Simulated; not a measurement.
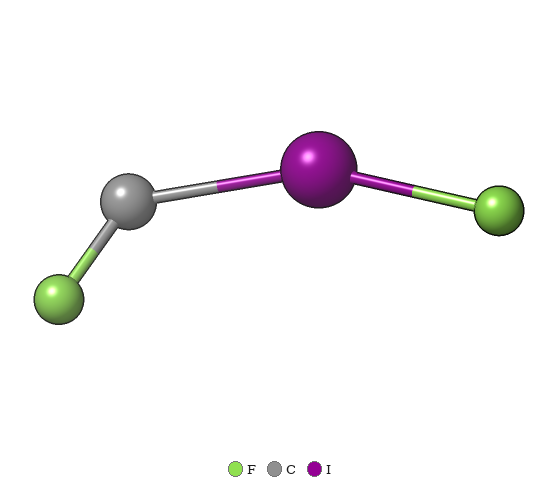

The structure as it stands in the input.

The calculation was set up as follows.

```yaml
crystal:
  periodic: [false, false, false]
  atoms:
    - {symbol: F, position_ang: [-1.023703, 1.078306, -3.443134]}
    - {symbol: C, position_ang: [0.052890, -0.070788, 0.129096]}
    - {symbol: F, position_ang: [0.833417, -1.051236, 0.096656]}
    - {symbol: I, position_ang: [-0.619067, 0.828353, -1.510805]}
basis:
  gaussian: {orbitals: def2-SVP}
total_charge: 1
hamiltonian: {xc: pbe, dispersion: d4}
relax: {f_tol: 0.03, max_steps: 250}
```

It was started with:

```sh
dft run in.yaml --threads 2 --pin off --events-out ev --progress --plain --max-ram 4352MiB
```

Result (its end):

```
770 factors; their error is unknown
mean field -14546.74579610 eV, -534.5830478684 hartree, gradient 1.8e-5 eV, S^2 0.000000; 1 other end points of the search recorded, 0 dependent functions left out
the calculation of the forces begins
reference -14546.74581542 eV, -534.5830485781 hartree; 24, 24 occupied and 44, 44 virtual orbitals, 770 factors
Total energy: -14546.81168442 eV, -534.5854692194 hartree
Atom 0 at    -1.030843     1.114994    -3.459850 Å, force    -0.000732     0.002277     0.004989 eV/Å
Atom 1 at     0.136102    -0.124978    -0.002869 Å, force     0.003667    -0.003080     0.001202 eV/Å
Atom 2 at     0.847935    -1.089988     0.271778 Å, force    -0.002816     0.003228     0.001621 eV/Å
Atom 3 at    -0.709657     0.884607    -1.537246 Å, force    -0.000118    -0.002424    -0.007812 eV/Å
Dipole moment:     0.289701    -0.322716     0.726819 e Å
```

The calculation behind this (4 atoms in its input) took 7.5 s of wall time on 2 threads of Intel Xeon Platinum 8259CL. The host was shared, so the time is rough. The program was a development build.
